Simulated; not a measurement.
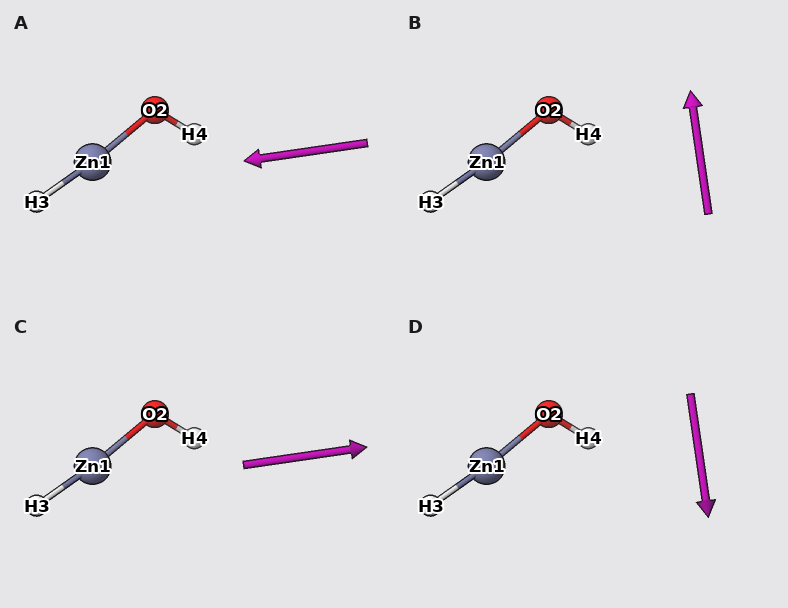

The same molecule four times, each with an arrow. Computed geometry: PBE0-D4/def2-TZVP optimisation. Properties computed with RKS PBE0-D4/def2-TZVP.

Question: Which arrow points along the dipole moment, from the negative to the positive end?

Answer: D. The dipole moment is 1.52 D; it points from the side of O2 to the side of H3 (the outermost atoms at the two ends).

Run time: a run of the PBE0-D4/def2-TZVP vibrational analysis behind this (4 atoms in its input) took 6.5 s of wall time on 4 threads of Arm Neoverse V2. The host was shared, so the time is rough. The program was a development build.
